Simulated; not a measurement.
## Te: single-point calculation

The run: single-point calculation of Te (Im-3m, 1 atom in the cell). Method and program: DFT, PBE, PAW with the program's default frozen-core files, scalar-relativistic, no spin polarisation.

Its volume is 0.69 times that of the source entry. It belongs to a series of runs on one base structure; here: volume scaled by 0.685, to set the pressure.

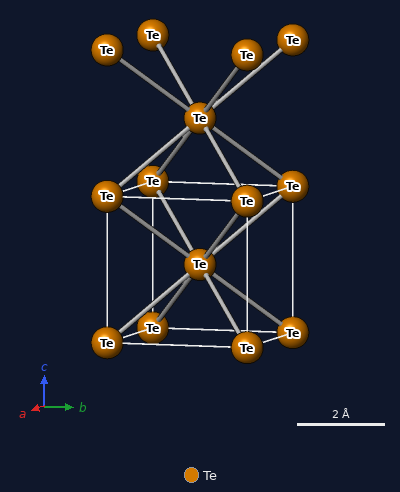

The structure (ball-and-stick view of the cell 2 times as large as that of the calculation, set on its symmetry axes, repeated 1 × 1 × 2, seen slightly off an axis). Near neighbours in the crystal (not all of them lie inside the picture): Te has 8 Te at 2.94 Å.

**Input file**
```yaml
crystal:
  lattice:
    - [-1.6971143544, 1.6971143544, 1.6971143544]
    - [1.6971143544, -1.6971143544, 1.6971143544]
    - [1.6971143544, 1.6971143544, -1.6971143544]
  atoms:
    - { symbol: Te, position: [0.0, 0.0, 0.0] }
kpoints:
  mp_grid: { grid: [16, 16, 16] }
scf:
  occupations: { method: fermi_dirac, width: 0.1 }
hamiltonian:
  xc: pbe
  pseudopotentials: { kind: paw }
output:
  forces: true
  stress: true
  eigenvalues: true
```

Machine: 1 thread of Intel Xeon (Sapphire Rapids), 64 GiB of memory available, shared host.

Launch command:
```bash
dft run input.yaml --threads 1 --pin off --max-ram 3584MiB --backend cpu --events-out ev --progress --plain --runs-dir out
```

**What the program printed**
```
Engine: dft, x86_64-unknown-linux-gnu
Pseudopotentials: kind: paw
Pseudopotential: Te, paw, valence charge 16, recommended cutoff 420 eV (normal), Te.paw
Functional definition: PBE
  parameter kappa = 0.804
  parameter beta = 0.06672455060314922
  exchange = pbe_x(kappa = kappa, mu = beta*pi^2/3)
  correlation = pbe_c(beta = beta)
Crystal: 1 atoms, lattice volume = 19.552 Å³
Basis set: ecut = 420 eV, 381 PW (Γ), exchange–correlation on 40×40×40 points (8 copies of the dense FFT grid, shifted against one another)
Bands: 12, of which v1, the nominal top of the filled ones, is band 8 counted from 1 (7 counted from 0)
Symmetry: 48 space group operations
Space group: Im-3m (ITA 229), of the structure as read, at distance tolerance 2.7e-5 Å
k-points: 145 of 4096
Non-local potential: Te, projectors of the file, l = 0: 2, l = 1: 2, l = 2: 2, l = 3: 2
PAW form: soft (Blöchl's): semilocal exchange-correlation on the pseudo side does not see the compensation charge
PAW one-centre angular grid: Te, 590 points (default); XC on 64 Gauss nodes
Initial density: superposition of atomic densities (neutral atoms: chi_scale 0, normalization atom), corrected by the library's trained network
Initial wavefunctions: pseudopotential atomic-orbital guess
Functional: x = pbe(κ = 0.804, μ = 0.2195149727645171), c = pbe(β = 0.06672455060314922)
SCF iter   1: F=—  HF=-6978.671614 eV  |F-HF|=—  |Δ(HF+E_count)|=         —  Δρ=3.55e-3  dr2=1.59e-3  ethr=1.77e-3  ⟨swp⟩=5.1  Hψ=10424  notcnv=0
preconditioner: auto → Kerker (q_TF=auto, 2.639 Å⁻¹)  [metal: Δε(μ)=0.012 eV  Ē_g=14.784 eV  σ=0.100 eV  W_gap=0.03  n_scr=12 (ndim 8)  ℏωp=20.6 eV  f_vac=0.000  D(μ)=0.48/eV (n_scr^D=0)]
SCF iter   2: F=—  HF=-6978.671435 eV  |F-HF|=—  |Δ(HF+E_count)|=   1.79e-4  Δρ=2.26e-3  dr2=6.07e-4  ethr=9.94e-6  ⟨swp⟩=2.4  Hψ=3863  notcnv=0
SCF iter   3: F=—  HF=-6978.671603 eV  |F-HF|=—  |Δ(HF+E_count)|=   1.69e-4  Δρ=6.93e-4  dr2=8.52e-5  ethr=3.79e-6  ⟨swp⟩=1.0  Hψ=1729  notcnv=0
SCF iter   4: F=—  HF=-6978.671583 eV  |F-HF|=—  |Δ(HF+E_count)|=   2.08e-5  Δρ=2.02e-4  dr2=5.17e-6  ethr=5.33e-7  ⟨swp⟩=2.1  Hψ=2567  notcnv=0
SCF iter   5: F=—  HF=-6978.671582 eV  |F-HF|=—  |Δ(HF+E_count)|=   2.68e-7  Δρ=2.41e-5  dr2=5.14e-8  ethr=3.23e-8  ⟨swp⟩=2.0  Hψ=2894  notcnv=0
SCF iter   6: F=-6978.671582 eV  HF=-6978.671582 eV  |F-HF|=4.36e-9  |Δ(HF+E_count)|=   1.26e-7  Δρ=4.24e-6  dr2=1.39e-9  ethr=3.22e-10  ⟨swp⟩=5.1  Hψ=7824  notcnv=0
SCF 1 converged in 6 iterations: F = -6978.671582 eV  dr2 = 1.39e-9
  greatest PAW one-centre occupation: 0.998 electrons in one spin orbital (limit 2), on the Te atom at site 0 (counted from 0), in its partial waves of l = 2
```

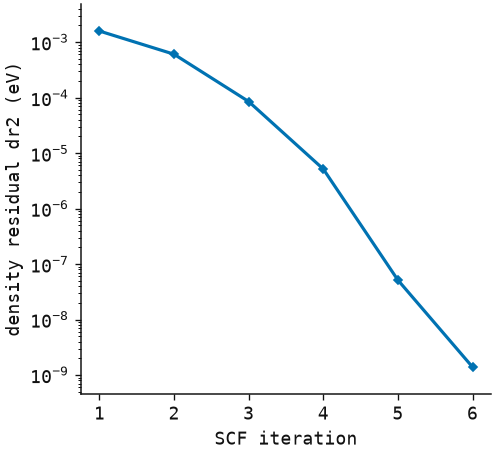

Convergence of the self-consistent field: density residual dr2 against the SCF iteration. The residual falls at every step.

```
SCF converged after 6 iterations
Free energy (F): -6978.671582 eV
Harris-Foulkes:  -6978.671582 eV  (|F-HF|=4.36e-9)
Internal energy: -6978.655291 eV  (E = F + TS)
E sigma→0 (E₀):  -6978.663436 eV
Entropy (-TS):   -0.016291 eV (-16.291 meV/atom)
Fermi energy:    19.069226 eV
--- Per-component energies (eV) ---
  E_band       = -117.856319
  E_kinetic    = 188.278799
  E_local      = -673.441343  (includes V_loc(G=0)·N_el)
  E_nonlocal   = -310.000802
  E_hartree    = 582.848490
  E_xc         = -127.979332
  E_vxc        = -109.112199  (∫ρ·V_xc dr)
  E_paw        = -4662.162347  (= ΣΔE_a)
  E_vpaw       = -379.278542  (= ΣTr[D̂ρ^β])
  E_aug_tail   = -0.000176  (compensation charges beyond the density's cutoff)
  E_ewald      = -1976.198579
  E_smearing   = -0.016291  (= −TS)
  E_closure    = -0.000000  (closes the sum)
  Σ components = -6978.671582   (vs F -6978.671582, Δ=0.00e0)
--- Forces (eV/Å), atoms counted from 1 ---
  atom   1  Te    -0.00000000    -0.00000000     0.00000000
  max |Σ_I F_I| component: 1.95e-32 eV/Å
--- Stress (GPa, compression-positive) ---
       50.281991       0.000000       0.000000
       -0.000000      50.281991       0.000000
       -0.000000       0.000000      50.281991
  P = ⅓ Tr σ = 50.2820 GPa (502.820 kbar)
--- Band table (eV; the first three rows and the last of 145) ---
  k-point 0: bands = ["-19.0101", "-19.0101", "-19.0101", "-18.9003", "-18.9003", "1.2784", "24.4459", "24.4459", "24.4459", "30.1223", "30.1223", "30.1223"]
  k-point 1: bands = ["-19.0113", "-19.0076", "-19.0030", "-18.9018", "-18.9006", "1.3835", "23.5854", "24.0352", "24.3323", "28.8988", "29.0779", "29.9120"]
  k-point 2: bands = ["-19.0149", "-19.0008", "-18.9829", "-18.9059", "-18.9015", "1.6986", "21.5845", "23.1116", "24.0016", "27.8297", "28.0611", "29.7068"]
  k-point 144: bands = ["-19.0169", "-19.0169", "-18.8394", "-18.8394", "-18.8394", "11.5982", "14.3902", "14.3902", "14.3902", "20.1758", "20.1758", "35.9366"]
```

**Summary**

```tsv
quantity	value
outcome	converged
space group (tolerance 0.01 Å)	Im-3m (229)
electrons treated	16
free energy	−6978.6716 eV
Fermi energy	19.069 eV
pressure	50.28 GPa
largest force (length of the vector)	under 0.001 eV/Å
wall time	1.7 s
peak memory	0.35 GiB
```

The cell is under a pressure of 50 GPa at this level, so it is not at its equilibrium volume.
